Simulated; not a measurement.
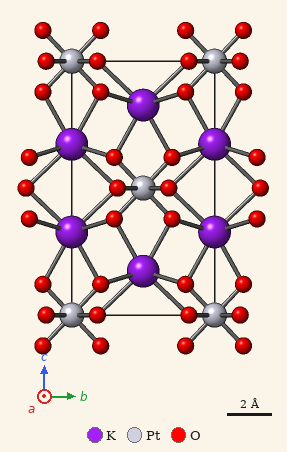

Starting structure of a crystal of K2PtO6 (built on the Ce2ZrO6-71 type type). Style: ball-and-stick. Shown: the conventional cell (2 times the calculation's cell), along the a axis. Lengths and directions refer to the drawn axes.

Method: DFT, r2SCAN+rVV10, plane waves, PAW.

Input
```yaml
crystal:
  lattice:
    - [-1.7584479308, 3.2567071965, 5.7914842696]
    - [1.7584479308, -3.2567071965, 5.7914842696]
    - [1.7584479308, 3.2567071965, -5.7914842696]
  atoms:
    - { symbol: K, position: [0.6727819889, 0.6727819889, 0.0] }
    - { symbol: K, position: [0.3272180111, 0.3272180111, 0.0] }
    - { symbol: Pt, position: [0.0, 0.0, 0.0] }
    - { symbol: O, position: [0.6764342868, 0.8788149421, 0.7976193447] }
    - { symbol: O, position: [0.1794766639, 0.5, 0.6794766639] }
    - { symbol: O, position: [0.9188044025, 0.1211850579, 0.7976193447] }
    - { symbol: O, position: [0.8205233361, 0.5, 0.3205233361] }
    - { symbol: O, position: [0.3235657132, 0.1211850579, 0.2023806553] }
    - { symbol: O, position: [0.0811955975, 0.8788149421, 0.2023806553] }
kpoints:
  mp_grid: { grid: [8, 8, 8] }
hamiltonian:
  xc: r2scan
  dispersion: rvv10
scf:
  occupations: { method: fermi_dirac, width: 0.03 }
relax:
  f_tol: 0.01
  cell: {}
  max_steps: 120
```

Command:
```bash
dft run input.yaml --threads 4 --pin off --max-ram 4608MiB --backend cpu --events-out ev --progress --plain --runs-dir out
```

Q: Predict the outcome.

A: The energy falls by 5.3 meV per cell of the calculation in 3 accepted moves (4 points after the start). The largest force component goes from 0.09 to 0.0032 eV/Å. The pressure goes from −0.24 to 0.00 GPa. The SCF was repeated once at an unchanged geometry on a basis and grid sized afresh for the cell, which shifted the energy by 0.6 meV per cell of the calculation at most. The largest moves relative to the cell, 0.022 Å, are those of K1, K2, O4, O6, O8 and O9. O9 goes along [0 −2 −3]. By element the largest moves are O 0.022 Å, K 0.021 Å. Pt stays in place. The volume changes by −0.9 %, with a 3.517 → 3.494 Å (−0.7 %), b 6.513 → 6.542 Å (+0.4 %), c 11.583 → 11.500 Å (−0.7 %). Among the contacts that change: K1–K1 3.517 → 3.494 Å, K1–O5 2.892 → 2.876 Å, K1–O4 2.726 → 2.711 Å, Pt3–O5 2.112 → 2.104 Å. The space group stays Immm (No. 71).

History of the run:

```csv
step,"E − E(0), meV/atom","largest force component, eV/Å","pressure, GPa","volume, Å³/atom",note
0,0.00,0.0904,-0.24,14.741,
1,-0.51,0.0608,0.15,14.560,
2,-0.64,0.0120,0.02,14.597,
3,-0.66,0.0033,0.00,14.604,
4,-0.59,0.0032,0.00,14.604,"same geometry, new basis"
```

The structure at the end:

```
CELL_PARAMETERS angstrom
-1.74700 3.27101 5.75000
1.74700 -3.27101 5.75000
1.74700 3.27101 -5.75000
ATOMIC_POSITIONS crystal
K 0.67094 0.67094 0.00000
K 0.32906 0.32906 0.00000
Pt 0.00000 0.00000 0.00000
O 0.67593 0.87708 0.79886
O 0.17910 0.50000 0.67910
O 0.92178 0.12293 0.79886
O 0.82090 0.50000 0.32090
O 0.32407 0.12293 0.20114
O 0.07822 0.87708 0.20114
```

The r2SCAN+rVV10 relaxation behind this (9 atoms in its input) took 74 s (wall time) on 4 threads of Intel Xeon Platinum 8488C (Sapphire Rapids), with a peak memory of 1.3 GiB. The host was shared with other jobs. The program was a development build.
